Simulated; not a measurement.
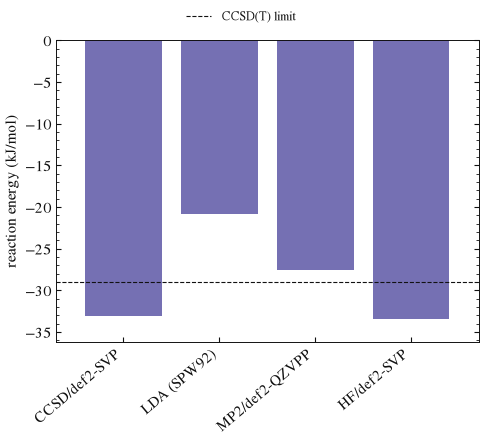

Electronic reaction energy of SiH₂Cl₂ (Cl[SiH2]Cl) + CH₆OSi (C[SiH2]O) → CH₇ClOSi₂ (C[SiH2]O[SiH2]Cl) + HCl (Cl) (SMILES in brackets) at several levels (functionals in def2-TZVPP unless a basis is named), isolated molecules at PBE0-D4 triple-zeta geometries, minima by their frequencies, no zero-point or thermal terms. The line is frozen-core CCSD(T) at the basis limit (MP2 extrapolated from triple and quadruple zeta, plus CCSD(T) less MP2 in a smaller set). The distance of CCSD/def2-SVP, MP2/def2-QZVPP and HF/def2-SVP to the limit includes basis error.

**What range do the values span, the line included?**

From −33.5 kJ/mol (HF/def2-SVP) to −20.8 kJ/mol (LDA (SPW92)).

**Which level comes closest to the line (CCSD(T) limit), and which misses most?**

Closest MP2/def2-QZVPP (−27.6 kJ/mol), against −29.0 kJ/mol; farthest LDA (SPW92) (−20.8 kJ/mol).

Caveats: one conformer of each flexible molecule.
